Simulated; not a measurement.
## Single-point calculation, with input and output: GeH₂Cl₂O (charge +1)

The run: single-point calculation of GeH₂Cl₂O, charge +1, multiplicity 2. Method and program: CCSD(T)/def2-SVP, UHF.

The geometry was optimised with r2SCAN/def2-SVP.

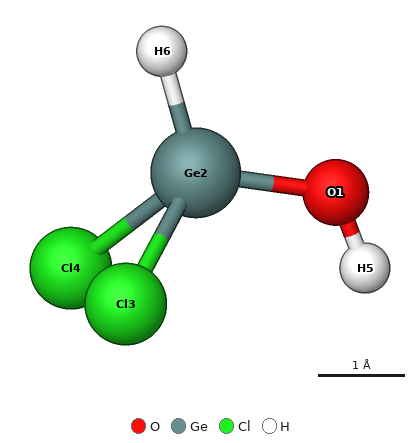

**Figure 1.** The structure (ball-and-stick view, seen at a tilt; atoms are numbered from 1 in the order of the input). Sticks mark near contacts. Bond lengths as drawn: Cl–Ge 2.23 Å, Ge–H 1.51 Å, Ge–O 1.71 Å and H–O 0.97 Å.

The input
```yaml
crystal:
  periodic: [false, false, false]
  atoms:
    - {symbol: O, position_ang: [-0.181691, 1.376228, -0.626977]}
    - {symbol: Ge, position_ang: [-0.131603, 0.038290, 0.437069]}
    - {symbol: Cl, position_ang: [1.721403, -1.199188, 0.291412]}
    - {symbol: Cl, position_ang: [-0.867612, -1.878085, -0.441485]}
    - {symbol: H, position_ang: [0.103517, 1.289820, -1.553412]}
    - {symbol: H, position_ang: [-0.601915, 0.308834, 1.847094]}
basis:
  gaussian: {orbitals: def2-SVP}
total_charge: 1
magnetization: {spin_polarized: true, initial_magnetization: 1}
correlation: {method: ccsd_t, frozen_orbitals: {Cl: 5, Ge: 9, H: 0, O: 1}}
scf: {omitted_lower_state_checks: [cluster_reference, increment]}
```

Hardware: 1 thread of Arm Neoverse V2, 24 GiB of memory available, shared host.

Launched with:
```bash
dft run input.yaml --threads 1 --pin off --max-ram 3480MiB --events-out events.jsonl --progress --plain --runs-dir runs
```

Log
```
Functional definition: HF
  name "HF"
  exchange = exact_x
  correlation = 0
these checks for a lower state are left out or cut short: cluster_reference, increment
866 factors; integrals over basis functions are off by at most 1.4e-3 eV
mean field evaluation 1: about -83520.9143 eV, gradient 3.3e1 eV
mean field evaluation 2: about -83520.9687 eV, gradient 3.3e1 eV
mean field evaluation 4: about -83525.3983 eV, gradient 2.2e0 eV
mean field evaluation 8: about -83525.4476 eV, gradient 6.3e-3 eV
mean field evaluation 16: about -83525.2371 eV, gradient 1.7e0 eV
mean field evaluation 32: about -83524.5414 eV, gradient 5.3e0 eV
mean field -83525.44763029 eV, -3069.5035848314 hartree, gradient 3.1e-6 eV, S^2 0.774684; 5 other end points of the search recorded, 0 dependent functions left out
20 core orbitals not correlated: weight in the atoms' cores, before any rotation towards them, 1.000 or more for the frozen orbitals, at most 0.000 for the correlated occupied ones
reference -83525.44763029 eV, -3069.5035848314 hartree; 18, 17 occupied and 54, 55 virtual orbitals, 866 factors
second order -18.23562392 eV of doubles, -0.00000000 eV of singles
cycle   1  -18.35210225 eV  change   -4.7e-1 eV  update   1.0e-1
cycle   2  -18.85706670 eV  change   -5.0e-1 eV  update   3.2e-2
cycle   3  -18.97026379 eV  change   -1.1e-1 eV  update   1.8e-2
cycle   4  -18.96309231 eV  change    7.2e-3 eV  update   5.5e-3
cycle   5  -18.96157811 eV  change    1.5e-3 eV  update   3.1e-3
cycle   6  -18.96136551 eV  change    2.1e-4 eV  update   1.8e-3
cycle   7  -18.96147232 eV  change   -1.1e-4 eV  update   1.2e-3
cycle   8  -18.96194332 eV  change   -4.7e-4 eV  update   8.1e-4
cycle   9  -18.96200060 eV  change   -5.7e-5 eV  update   3.3e-4
cycle  10  -18.96182391 eV  change    1.8e-4 eV  update   1.8e-4
cycle  11  -18.96190648 eV  change   -8.3e-5 eV  update   9.8e-5
cycle  12  -18.96190083 eV  change    5.6e-6 eV  update   7.4e-5
cycle  13  -18.96195056 eV  change   -5.0e-5 eV  update   5.3e-5
cycle  14  -18.96193189 eV  change    1.9e-5 eV  update   3.7e-5
perturbative correction -0.53977380 eV, -0.0198363211 hartree
WARN: these amplitudes may be one of several solutions (largest doubles amplitude 0.04, level shift 0.88 eV)
Total energy: -83544.94933597 eV, -3070.2202592964 hartree
Checks for a lower state left out: cluster_reference, increment
```

Summary

```csv
quantity,value
outcome,converged
total energy,−3070.220259 hartree
SCF energy,−3069.503585 hartree
MP2 energy,−3070.173732 hartree
CCSD energy,−3070.200423 hartree
correlation energy,−0.716674 hartree
(T) correction,−0.019836 hartree
basis functions,92
T1 diagnostic,0.014
⟨S²⟩,0.775
SCF solution under orbital rotations,stable
wall time,51 s
peak memory,0.57 GiB
```
